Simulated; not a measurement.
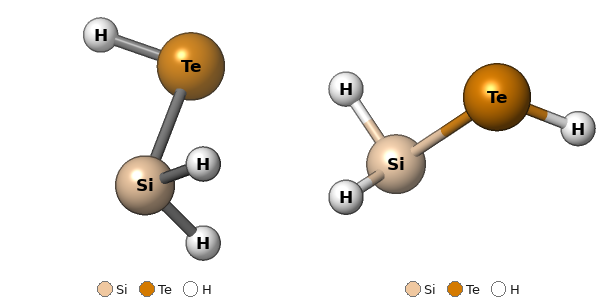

The same structure drawn twice, from different directions.

The species has charge −1 and is a spin singlet. The geometry was computed by an optimisation with PBE0-D4/def2-TZVPD. No frequency run is at hand to confirm it as a minimum.

What does the picture show?

Formula H3SiTe(-). As SMILES it reads `[SiH2-][TeH]`. Among its groups: Si–H bond. This geometry has Cs symmetry. Coordination: 1 Si trigonal pyramidal; 1 Te bent.

Run time: the PBE0-D4/def2-TZVPD relaxation behind this (5 atoms in its input) took 18 s of wall time on 2 threads of Arm Neoverse V2. The host was shared, and the program was a development build.
